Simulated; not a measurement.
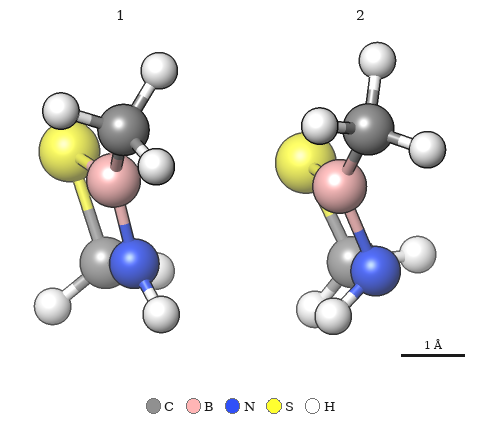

Two geometries of C2H6BNS (coarse preliminary run), drawn at one scale. One is the start of a relaxation, the other its converged end. The picture is a ball-and-stick view, seen from a free direction.

The calculation used RKS PBE-D4/def2-SVP. Set-up: force threshold 0.03 eV/Å; at most 200 steps.

**Which of the two is the end point?**

Structure 1 is the relaxed one. The start comes from a force field. An H atom moves most after the best rigid fit: 1.08 Å. Largest moves by element: H 1.08 Å, B 0.30 Å, S 0.20 Å, N 0.14 Å, C 0.12 Å. Near-neighbour distances that change, for instance: B–N 1.539 → 1.417 Å, C–S 1.749 → 1.864 Å, C–H 1.181 → 1.112 Å, C–H 1.048 → 1.112 Å. Bond angles that change, for instance: B–N–H 105.6° → 135.6°, C–N–H 101.8° → 124.4°, N–C–H 105.4° → 115.0°. After 17 accepted moves (19 points after the start) the energy has fallen by 31.1 kcal/mol. Largest force component: 4.2 eV/Å at the start, 0.022 eV/Å at the end. The line search rejected the trial steps at points 9, 11 of the run, counted from 0. The forces were under the threshold at step 10 (counted from 0), but the run went on from there.

Time and hardware: the run behind this (11 atoms in its input) took 21 s on 4 threads of Intel Xeon Platinum 8259CL. The command was `dft run in.yaml --threads 4 --pin off --events-out ev --progress --plain --max-ram 10444MiB`. The host was shared, and the program was a development build.
